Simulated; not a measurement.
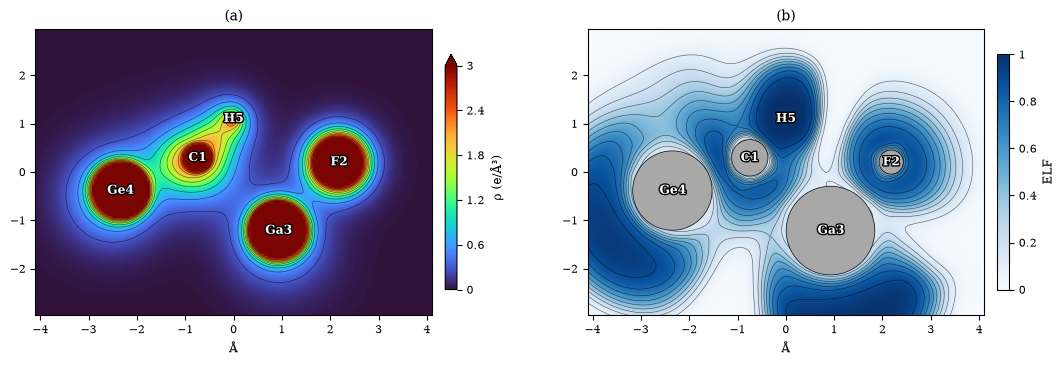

Figure. CHFGaGe (charge −1). (a) total electron density; (b) ELF on the molecular plane. Grey discs cover the atomic cores in the ELF map.

Geometry: PBE0-D3(BJ)/def2-SVPD.

These are results of an electronic-structure code, isolated molecule in a Gaussian basis; Kohn-Sham density functional theory, functional PBE0, not measurements.

Input

```
crystal:
  periodic: [false, false, false]
  atoms:
    - {symbol: C, position_ang: [1.001643, -0.409483, 1.102069]}
    - {symbol: F, position_ang: [-1.650772, 0.121407, -0.017981]}
    - {symbol: Ga, position_ang: [-0.168346, -0.773343, -0.783178]}
    - {symbol: Ge, position_ang: [2.623835, -1.031826, 1.092948]}
    - {symbol: H, position_ang: [0.136821, 0.104734, 1.530753]}
basis:
  gaussian:
    orbitals: def2-TZVPD
hamiltonian:
  xc: pbe0
output: {forces: true, orbitals: {seedname: orbitals}}
total_charge: -1
```

Run with:

```sh
dft run input.yaml --threads 2 --pin off --max-ram 4350MiB --events-out events.jsonl --progress --plain --runs-dir runs
```

Q: What does the map show?

A: The plane passes through C, F, Ga, Ge and H nuclei. C–Ge (1.74 Å): ρ at the midpoint is about 1.1 e/Å³; the ELF peaks at about 0.85 in the valence shell of C, 0.6 Å from its nucleus, and is about 0.45 at the midpoint. Ga–F (1.89 Å): the density is about 0.64 e/Å³ at the midpoint; the ELF peaks at about 0.85 in the valence shell of F, 0.5 Å from its nucleus, and is about 0.15 at the midpoint. C–Ga (2.25 Å): ρ at the midpoint is about 0.4 e/Å³; the ELF peaks at about 0.80 in the valence shell of C, 0.7 Å from its nucleus, and is about 0.40 at the midpoint. C–H (1.09 Å): ρ is about 1.9 e/Å³ halfway; the ELF climbs to about 1 towards the hydrogen, as it does in any bond to H (an ordinary covalent bond to hydrogen). The ELF also peaks beside F2, away from the bonds: lone-pair regions.

The run behind this (5 atoms in its input) needed 7.5 s of wall time on 2 threads of Arm Neoverse V1. The host was shared, and the program was a development build.
